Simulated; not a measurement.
CCl2GaN (charge +1): geometry relaxation

- system: CCl2GaN, charge +1, multiplicity 2
- method: HF/STO-3G, UHF

The geometry was optimised with HF/STO-3G. Figures and captions count atoms from 1; the log counts them from 0 in places.

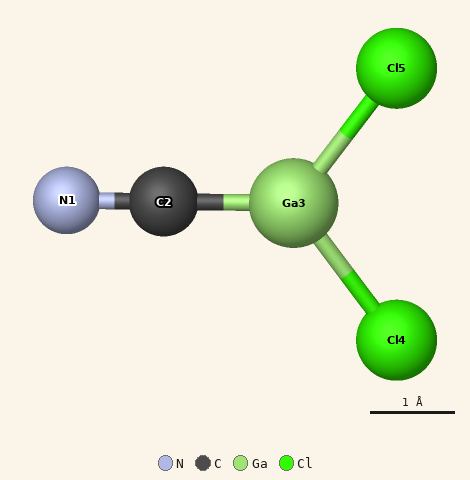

*The structure as given in the input (ball-and-stick view, seen at a tilt; atoms are numbered from 1 in the order of the input). Sticks mark near contacts.*

Bond lengths as drawn: Cl–Ga 2.10 Å, C–Ga 1.56 Å and C–N 1.16 Å.

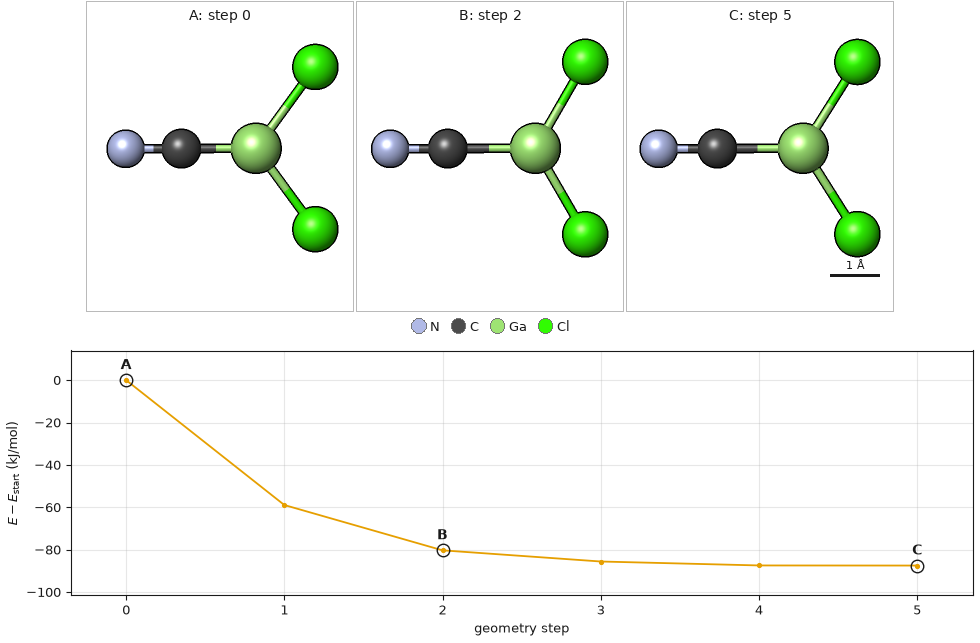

*Frames of the relaxation (ball-and-stick view, seen on its broad side) above the curves, on which the letters mark them (the first geometry is step 0 here and step 1 in the log).*

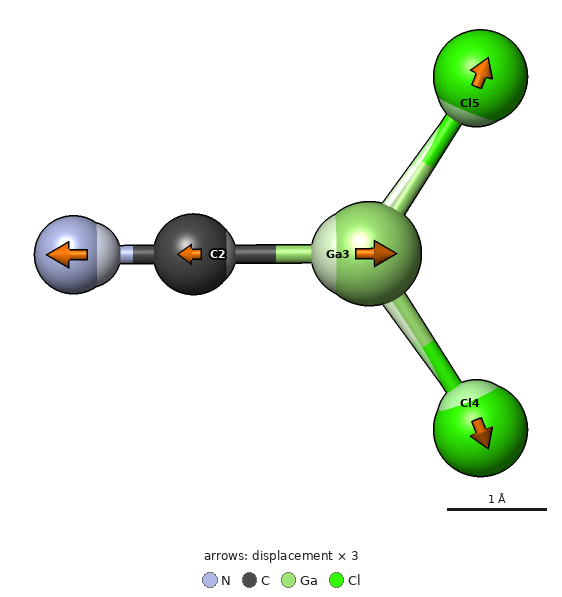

*Start (faint) and end (solid) with the displacements as orange arrows, magnified 3 times (ball-and-stick view, seen on its broad side). The two geometries are laid on each other by the best rigid fit.*

After 5 geometry steps the energy has fallen by 87.5 kJ/mol. Largest force component: 5.5 eV/Å at the start, 0.0079 eV/Å at the end. The largest moves after the best rigid fit, 0.15 Å, are those of N1 and Ga3. By element the largest moves are Ga 0.15 Å, N 0.14 Å, Cl 0.11 Å, C 0.08 Å. Distances before and after: C2–Ga3 1.557 → 1.788 Å, N1–C2 1.162 → 1.221 Å, Ga3–Cl4 2.102 → 2.130 Å. Among the angles that change: Cl4–Ga3–Cl5 108.1° → 115.9°, C2–Ga3–Cl4 126.0° → 122.1°. (Atoms are counted from 1 in the order of the input.)

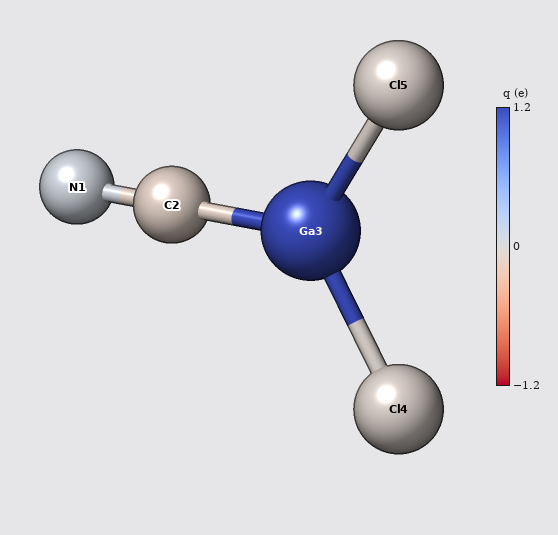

*Mulliken charges, as the colour of each atom (ball-and-stick view, seen at a tilt; atoms are numbered from 1 in the order of the input).*

By element: N +0.06, C −0.11, Ga +1.18 and Cl −0.07 e.

These pictures come from the run below.

### Input file
```yaml
crystal:
  periodic: [false, false, false]
  atoms:
    - symbol: N
      position_ang: [0.861574, -1.248286, 1.811477]
    - symbol: C
      position_ang: [0.441910, -0.640396, 0.914716]
    - symbol: Ga
      position_ang: [-0.120604, 0.174436, -0.287363]
    - symbol: Cl
      position_ang: [-1.644778, -0.446823, -1.594524]
    - symbol: Cl
      position_ang: [0.511798, 2.087469, -0.885805]
basis:
  gaussian:
    orbitals: STO-3G
total_charge: 1
magnetization:
  spin_polarized: true
  initial_magnetization: 1
hamiltonian:
  xc: hf
relax: {}
```

Command:
```bash
dft run input.yaml --threads 1 --pin off --max-ram 3480MiB --events-out events.jsonl --progress --plain --runs-dir runs
```

### The program's output
```
The last accepted step is kept in runs//last_step.txt (removed where the run ends without a failure and the disk answers)
Functional definition: HF
  name "HF"
  exchange = exact_x
  correlation = 0
559 factors; integrals over basis functions are off by at most 1.6e-5 eV
mean field evaluation 1: about -78917.6777 eV, gradient 7.1e1 eV
mean field evaluation 2: about -78917.7061 eV, gradient 7.1e1 eV
mean field evaluation 4: about -78936.1702 eV, gradient 2.9e1 eV
mean field evaluation 8: about -78941.7281 eV, gradient 4.1e-1 eV
mean field evaluation 16: about -78941.8404 eV, gradient 1.5e-2 eV
mean field evaluation 32: about -78941.7928 eV, gradient 3.3e-1 eV
mean field evaluation 64: about -78941.8042 eV, gradient 4.0e-1 eV
mean field evaluation 96: about -78941.6898 eV, gradient 3.2e-1 eV
mean field evaluation 128: about -78939.7148 eV, gradient 8.2e-1 eV
mean field evaluation 160: about -78923.5046 eV, gradient 2.8e1 eV
mean field evaluation 192: about -78926.4913 eV, gradient 3.2e1 eV
mean field evaluation 224: about -78937.2183 eV, gradient 1.5e0 eV
mean field evaluation 256: about -78941.6134 eV, gradient 2.6e-1 eV
mean field evaluation 288: about -78941.7547 eV, gradient 4.8e-1 eV
mean field evaluation 320: about -78941.7609 eV, gradient 1.3e0 eV
mean field evaluation 352: about -78941.6496 eV, gradient 3.0e-1 eV
mean field evaluation 384: about -78910.2797 eV, gradient 6.5e1 eV
mean field evaluation 416: about -78941.5752 eV, gradient 3.6e-1 eV
mean field -78942.00763452 eV, -2901.0652717540 hartree, gradient 3.0e-6 eV, S^2 1.030580; 7 other end points of the search recorded, 0 dependent functions left out
the calculation of the forces begins
reference -78942.00763452 eV, -2901.0652717540 hartree; 39, 38 occupied and 7, 8 virtual orbitals, 559 factors
relax step   1: F+E_penalty+E_count = -78942.00763452 eV  Δ(F+E_penalty+E_count) = +0.000e0 eV  max|allowed force component| = 5.537e0 eV/Å  Δτ_max = 0.0000 Å  (855 SCF iters, accepted)
these checks for a lower state are left out or cut short: starts, cluster_reference, orbital_swaps, neighbouring_geometries, increment
559 factors; integrals over basis functions are off by at most 1.2e-5 eV
mean field -78942.61814230 eV, -2901.0877075012 hartree, gradient 7.4e-6 eV, S^2 1.271662; 1 other end points of the search recorded, 0 dependent functions left out
the calculation of the forces begins
reference -78942.61814230 eV, -2901.0877075012 hartree; 39, 38 occupied and 7, 8 virtual orbitals, 559 factors
relax step   2: F+E_penalty+E_count = -78942.61814230 eV  Δ(F+E_penalty+E_count) = -6.105e-1 eV  max|allowed force component| = 3.330e0 eV/Å  Δτ_max = 0.0924 Å  (146 SCF iters, accepted)
these checks for a lower state are left out or cut short: starts, cluster_reference, orbital_swaps, neighbouring_geometries, increment
559 factors; integrals over basis functions are off by at most 1.7e-5 eV
mean field evaluation 448: about -78942.8130 eV, gradient 8.0e-3 eV
mean field -78942.83971454 eV, -2901.0958501307 hartree, gradient 1.0e-9 eV, S^2 1.230287; 1 other end points of the search recorded, 0 dependent functions left out
the calculation of the forces begins
reference -78942.83971454 eV, -2901.0958501307 hartree; 39, 38 occupied and 7, 8 virtual orbitals, 559 factors
relax step   3: F+E_penalty+E_count = -78942.83971454 eV  Δ(F+E_penalty+E_count) = -2.216e-1 eV  max|allowed force component| = 1.410e0 eV/Å  Δτ_max = 0.1263 Å  (273 SCF iters, accepted)
these checks for a lower state are left out or cut short: starts, cluster_reference, orbital_swaps, neighbouring_geometries, increment
559 factors; integrals over basis functions are off by at most 1.6e-5 eV
mean field evaluation 480: about -78942.8943 eV, gradient 2.3e-5 eV
mean field -78942.89433822 eV, -2901.0978575140 hartree, gradient 1.4e-7 eV, S^2 1.387402; 1 other end points of the search recorded, 0 dependent functions left out
the calculation of the forces begins
reference -78942.89433822 eV, -2901.0978575140 hartree; 39, 38 occupied and 7, 8 virtual orbitals, 559 factors
relax step   4: F+E_penalty+E_count = -78942.89433822 eV  Δ(F+E_penalty+E_count) = -5.462e-2 eV  max|allowed force component| = 3.892e-1 eV/Å  Δτ_max = 0.0986 Å  (247 SCF iters, accepted)
these checks for a lower state are left out or cut short: starts, cluster_reference, orbital_swaps, neighbouring_geometries, increment
559 factors; integrals over basis functions are off by at most 1.6e-5 eV
mean field evaluation 512: about -78942.8474 eV, gradient 4.4e-4 eV
mean field -78942.91361308 eV, -2901.0985658519 hartree, gradient 7.3e-6 eV, S^2 1.356160; 1 other end points of the search recorded, 0 dependent functions left out
the calculation of the forces begins
reference -78942.91361308 eV, -2901.0985658519 hartree; 39, 38 occupied and 7, 8 virtual orbitals, 559 factors
relax step   5: F+E_penalty+E_count = -78942.91361308 eV  Δ(F+E_penalty+E_count) = -1.927e-2 eV  max|allowed force component| = 7.586e-2 eV/Å  Δτ_max = 0.0642 Å  (136 SCF iters, accepted)
these checks for a lower state are left out or cut short: starts, cluster_reference, orbital_swaps, neighbouring_geometries, increment
559 factors; integrals over basis functions are off by at most 1.6e-5 eV
mean field -78942.91414299 eV, -2901.0985853257 hartree, gradient 7.1e-6 eV, S^2 1.357465; 1 other end points of the search recorded, 0 dependent functions left out
the calculation of the forces begins
reference -78942.91414299 eV, -2901.0985853257 hartree; 39, 38 occupied and 7, 8 virtual orbitals, 559 factors
relax step   6: F+E_penalty+E_count = -78942.91414299 eV  Δ(F+E_penalty+E_count) = -5.299e-4 eV  max|allowed force component| = 7.872e-3 eV/Å  Δτ_max = 0.0088 Å  (127 SCF iters, accepted)
559 factors; integrals over basis functions are off by at most 1.6e-5 eV
mean field evaluation 544: about -78942.9141 eV, gradient 7.1e-6 eV
mean field evaluation 576: about -78940.4779 eV, gradient 9.5e0 eV
mean field evaluation 608: about -78942.7847 eV, gradient 2.1e-1 eV
mean field evaluation 640: about -78942.7929 eV, gradient 1.1e0 eV
mean field evaluation 672: about -78942.6015 eV, gradient 6.8e-1 eV
mean field evaluation 704: about -78935.0684 eV, gradient 4.3e0 eV
mean field evaluation 736: about -78932.5775 eV, gradient 2.8e1 eV
mean field evaluation 768: about -78938.9996 eV, gradient 5.5e0 eV
mean field evaluation 800: about -78934.1592 eV, gradient 1.1e1 eV
mean field evaluation 832: about -78925.4921 eV, gradient 5.3e1 eV
mean field evaluation 864: about -78942.5946 eV, gradient 8.5e-4 eV
mean field -78942.91414299 eV, -2901.0985853257 hartree, gradient 7.1e-6 eV, S^2 1.357465; 9 other end points of the search recorded, 0 dependent functions left out
the calculation of the forces begins
reference -78942.91414299 eV, -2901.0985853257 hartree; 39, 38 occupied and 7, 8 virtual orbitals, 559 factors
Total energy: -78942.91414299 eV, -2901.0985853257 hartree
Atom 0 at     0.913655    -1.323733     1.922775 Å, force     0.003135    -0.004544     0.006705 eV/Å
Atom 1 at     0.472597    -0.684842     0.980275 Å, force    -0.003680     0.005333    -0.007872 eV/Å
Atom 2 at    -0.173202     0.250627    -0.399744 Å, force    -0.000288     0.000416    -0.000608 eV/Å
Atom 3 at    -1.725693    -0.502333    -1.648395 Å, force     0.002528     0.001879     0.001582 eV/Å
Atom 4 at     0.562543     2.186681    -0.896410 Å, force    -0.001696    -0.003084     0.000194 eV/Å
Dipole moment:     0.071439    -0.103483     0.152659 e Å
```

### Trajectory as extended XYZ (Å, eV, eV/Å), 6 frames, from step=1 to step=6
```
5
Properties=species:S:1:pos:R:3:forces:R:3 step=1 energy=-78942.00764
N     0.8616   -1.2483    1.8115    1.8656  -2.7023   3.9865
C     0.4419   -0.6404    0.9147    0.8659  -1.2543   1.8504
Ga   -0.1206    0.1744   -0.2874   -2.5909   3.7531  -5.5365
Cl   -1.6448   -0.4468   -1.5945   -0.5072  -0.4116  -0.2938
Cl    0.5118    2.0875   -0.8858    0.3666   0.6151  -0.0066
5
Properties=species:S:1:pos:R:3:forces:R:3 step=2 energy=-78942.61814
N     0.8808   -1.2762    1.8526    0.4437  -0.6427   0.9481
C     0.4450   -0.6449    0.9214    1.0464  -1.5158   2.2361
Ga   -0.1449    0.2096   -0.3392   -1.5585   2.2576  -3.3304
Cl   -1.7024   -0.5170   -1.6117    0.1359   0.0700   0.1065
Cl    0.5713    2.1549   -0.8645   -0.0675  -0.1691   0.0397
5
Properties=species:S:1:pos:R:3:forces:R:3 step=3 energy=-78942.83971
N     0.9027   -1.3079    1.8994    0.3259  -0.4720   0.6964
C     0.4689   -0.6795    0.9723   -0.5374   0.7784  -1.1484
Ga   -0.1905    0.2757   -0.4367    0.6597  -0.9556   1.4098
Cl   -1.7121   -0.5282   -1.6150   -0.7231  -0.2619  -0.6429
Cl    0.5809    2.1663   -0.8615    0.2750   0.9110  -0.3148
5
Properties=species:S:1:pos:R:3:forces:R:3 step=4 energy=-78942.89434
N     0.9270   -1.3431    1.9513   -0.0692   0.1002  -0.1478
C     0.4842   -0.7016    1.0051    0.0177  -0.0257   0.0380
Ga   -0.1630    0.2358   -0.3779   -0.1820   0.2638  -0.3892
Cl   -1.7247   -0.4550   -1.6799    0.2352  -0.0299   0.2884
Cl    0.5264    2.1903   -0.9401   -0.0017  -0.3083   0.2106
5
Properties=species:S:1:pos:R:3:forces:R:3 step=5 energy=-78942.91361
N     0.9127   -1.3224    1.9208    0.0047  -0.0069   0.0101
C     0.4717   -0.6836    0.9784    0.0009  -0.0014   0.0020
Ga   -0.1739    0.2517   -0.4013   -0.0261   0.0378  -0.0557
Cl   -1.7295   -0.5102   -1.6474    0.0622   0.0463   0.0389
Cl    0.5689    2.1908   -0.8920   -0.0418  -0.0759   0.0047
5
Properties=species:S:1:pos:R:3:forces:R:3 step=6 energy=-78942.91414
N     0.9137   -1.3237    1.9228    0.0031  -0.0045   0.0067
C     0.4726   -0.6848    0.9803   -0.0037   0.0053  -0.0079
Ga   -0.1732    0.2506   -0.3997   -0.0003   0.0004  -0.0006
Cl   -1.7257   -0.5023   -1.6484    0.0025   0.0019   0.0016
Cl    0.5625    2.1867   -0.8964   -0.0017  -0.0031   0.0002
```

### Results in brief

- outcome: converged
- total energy: −2901.098585 hartree
- basis functions: 46
- largest force: 0.010 eV/Å
- ⟨S²⟩: 1.357
- SCF solution under orbital rotations: stable
- hardware: 1 thread of Intel Xeon (Granite Rapids), 32 GiB of memory available, shared host
- wall time: 29 s
- peak memory: 0.21 GiB

### Notes

⟨S²⟩ is 1.36 against 0.75 for a pure state: the solution is spin-contaminated.
